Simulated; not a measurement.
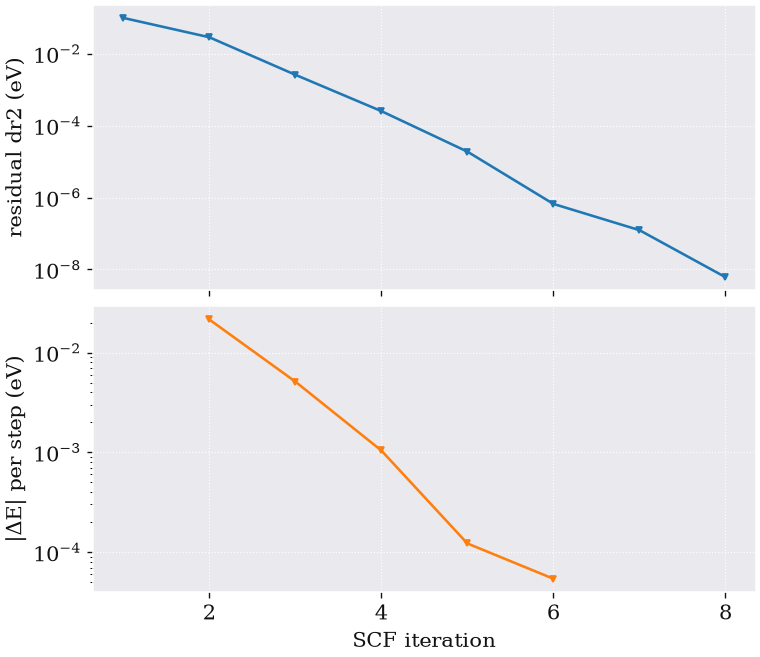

The plot shows the SCF iterations of a calculation: density residual dr2, step-to-step change of the Harris–Foulkes energy. Energy differences below 3 × 10⁻⁶ eV aren't drawn. The starting density is a sum of atomic densities corrected by a trained network.

LaBr₃ (4 atoms in the cell), run with an electronic-structure code.

```
crystal:
  lattice:
    - [0.0, 3.7914691602, 3.7914691602]
    - [3.7914691602, 0.0, 3.7914691602]
    - [3.7914691602, 3.7914691602, 0.0]
  atoms:
    - { symbol: La, position: [0.0, 0.0, 0.0] }
    - { symbol: Br, position: [0.5, 0.5, 0.5] }
    - { symbol: Br, position: [0.25, 0.25, 0.25] }
    - { symbol: Br, position: [0.75, 0.75, 0.75] }
basis:
  ecutwfc: 420
  ecutrho_ratio: 4
kpoints:
  mp_grid: { grid: [1, 1, 1] }
hamiltonian:
  xc: pbe
scf:
  occupations: { method: gaussian, width: 0.05 }
  max_iter: 60
output:
  forces: true
  stress: true
```

Run as:
```bash
dft run input.yaml --threads 2 --pin off --max-ram 2662MiB --backend cpu --events-out ev --progress --plain --runs-dir out
```

Question: How did this run end?

Answer: Converged, in 8 iterations. The residual falls at every step.

Question: Is anything amiss with this input?

Answer: The input holds a fault (one k-point for a small cell). The SCF closed all the same, which doesn't make the results meaningful for the real system.

Time and hardware: the run behind this (4 atoms in its input) took 0.41 s (wall time) on 2 threads of Arm Neoverse V2, with a peak memory of 0.29 GiB. The host was shared, and the program was a development build.
